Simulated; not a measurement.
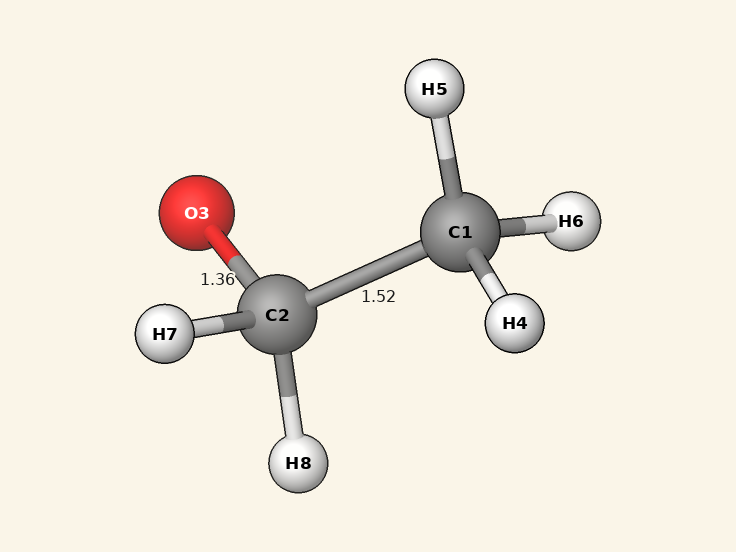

The numbers beside the sticks are distances in Å. Sticks don't show bond order. Charge 0, doublet. The geometry was computed by an optimisation with PBE0-D4/def2-TZVP. No frequency run is at hand to confirm it as a minimum.

Q: Assign a bond order to each marked bond.

A: C1–C2 single; C2–O3 single. This is one Lewis structure.

Q: Give the structure as SMILES.

A: CC[O]

Time and hardware: the PBE0-D4/def2-TZVP relaxation behind this (8 atoms in its input) took 35 s of wall time on 2 threads of Arm Neoverse V1. The host was shared, so the time is rough. The program was a development build.
